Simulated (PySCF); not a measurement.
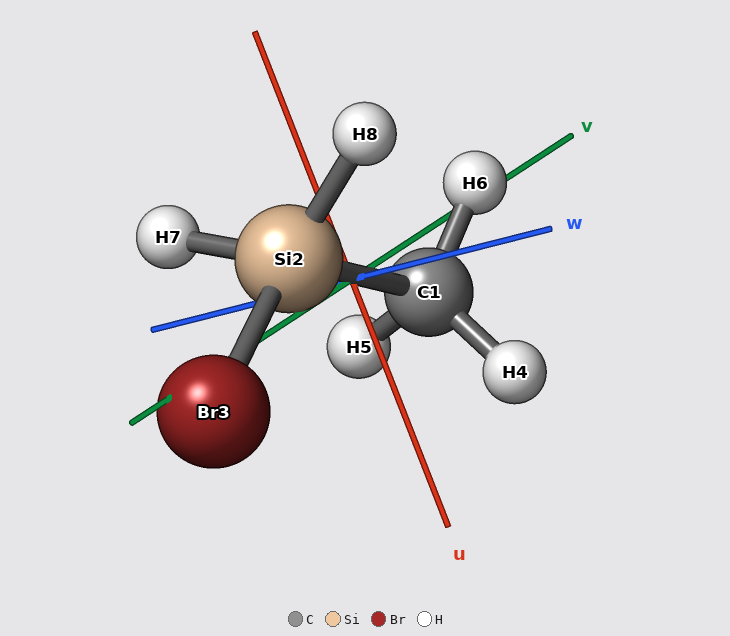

The lines u, v and w are the principal axes of the static dipole polarisability. Geometry: a frame of a GFN2-xTB molecular-dynamics simulation, not a minimum. Computed with PBE0/def2-SVPD (PySCF 2.14.0).

Question. Along which axis is the molecule most polarisable, and along which least?

Answer. Most along v, least along w.

Question. Give the three principal values.

Answer. u 58.2, v 85.9, w 53.8 bohr³; mean 66.0, anisotropy 30.2 bohr³.

Run time: the TDDFT PBE0/def2-SVPD run behind this (8 atoms in its input) took 8 s of wall time on one thread (processor not recorded).
